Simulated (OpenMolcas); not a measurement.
# SiClF2: property calculation (part 4 of 4)

SiClF2, multiplicity 2, SMILES F[Si](F)Cl; B3LYP5/ANO-L-MB, UKS (OpenMolcas 26.06). The geometry comes from this level: PBE0-D4/def2-TZVP.

Geometry of the input (Å):
```
F  1.3082  0.1290  0.7980
Si 0.2212  -0.3165  -0.2657
F  -0.8718  -1.1574  0.5149
Cl -0.6576  1.3449  -1.0473
```

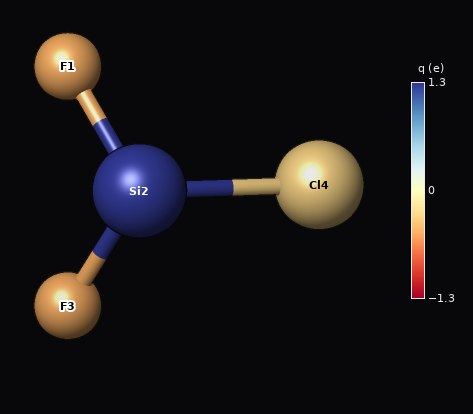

**Figure 1.** Mulliken charges, as the colour of each atom (ball-and-stick view, seen on its broad side; atoms are numbered from 1 in the order of the input). By element: F −0.49, Si +1.28 and Cl −0.30 e.

### Results in brief

```json
{"quantity": "outcome", "value": "converged"}
{"quantity": "total energy", "value": "−949.148657 hartree"}
{"quantity": "basis functions", "value": "28"}
{"quantity": "⟨S²⟩", "value": "0.751"}
{"quantity": "dipole moment", "value": "1.41 debye"}
{"quantity": "hardware", "value": "1 thread of Arm Neoverse V1, 24 GiB of memory available, shared host"}
{"quantity": "wall time", "value": "4.5 s"}
{"quantity": "peak memory", "value": "0.25 GiB"}
```

Settings noted for this run: iter set to 50 (from default).
